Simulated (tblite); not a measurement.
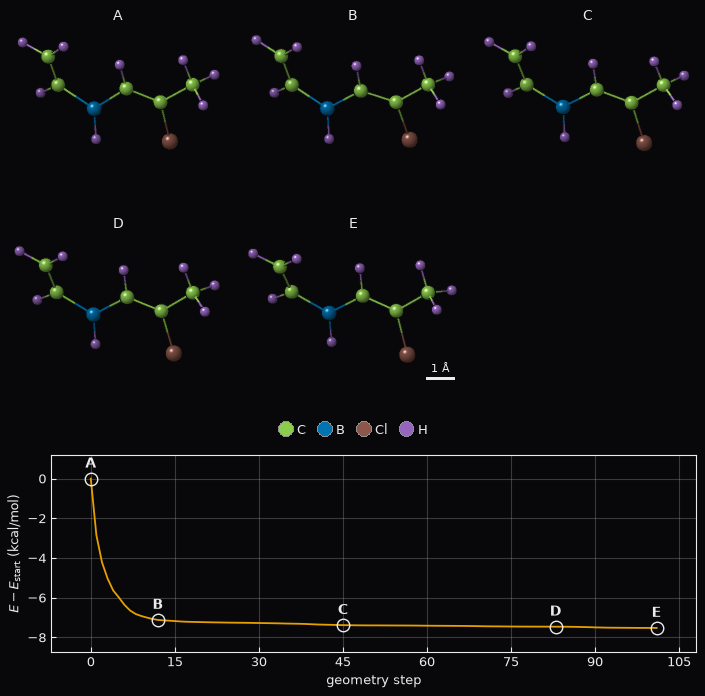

Frames of a relaxation of C$_{5}$H$_{8}$BCl, marked on the history of the run. A ball-and-stick model, seen at a tilt.

The calculation used GFN2-xTB geometry optimisation, gas phase (tblite). 

What happens along the run?

Answer. Over 101 geometry steps the energy falls by 7.52 kcal/mol. The largest move after the best rigid fit is that of the Cl atom, 0.52 Å. By element the largest moves are Cl 0.52 Å, H 0.50 Å, B 0.26 Å, C 0.24 Å. Near-neighbour distances that change, for instance: C–Cl 1.764 → 1.729 Å, C–H 1.120 → 1.087 Å, B–C 1.578 → 1.551 Å, B–C 1.555 → 1.542 Å. Among the angles between lasting bonds that change: C–C–H 122.9° → 113.6°, B–C–C 118.7° → 127.9°, C–C–H 115.7° → 122.8°. Among other motions, groups turn about B–C by about 25°. Cost: 0.35 s on 1 thread of AMD EPYC 9R45 96-Core Processor (shared host). From step 0 to 12: the Cl atom moves most (0.19 Å), energy −7.12 kcal/mol. From step 12 to 45: the Cl atom moves most (0.20 Å), energy −0.26 kcal/mol. From step 45 to 83: the Cl atom moves most (0.17 Å), energy −0.08 kcal/mol. From step 83 to 101: an H atom moves most (0.20 Å), energy −0.06 kcal/mol.

| step | E − E(0), kcal/mol |
| --- | --- |
| 0 | 0.00 |
| 1 | -2.85 |
| 2 | -4.21 |
| 3 | -5.03 |
| 4 | -5.63 |
| 5 | -5.98 |
| 6 | -6.36 |
| 7 | -6.64 |
| 8 | -6.82 |
| 9 | -6.92 |
| 10 | -7.00 |
| 15 | -7.17 |
| 20 | -7.23 |
| 24 | -7.25 |
| 29 | -7.27 |
| 34 | -7.29 |
| 39 | -7.33 |
| 44 | -7.37 |
| 48 | -7.39 |
| 53 | -7.40 |
| 58 | -7.40 |
| 63 | -7.41 |
| 67 | -7.42 |
| 72 | -7.44 |
| 77 | -7.45 |
| 82 | -7.46 |
| 87 | -7.47 |
| 91 | -7.50 |
| 96 | -7.52 |
| 101 | -7.52 |
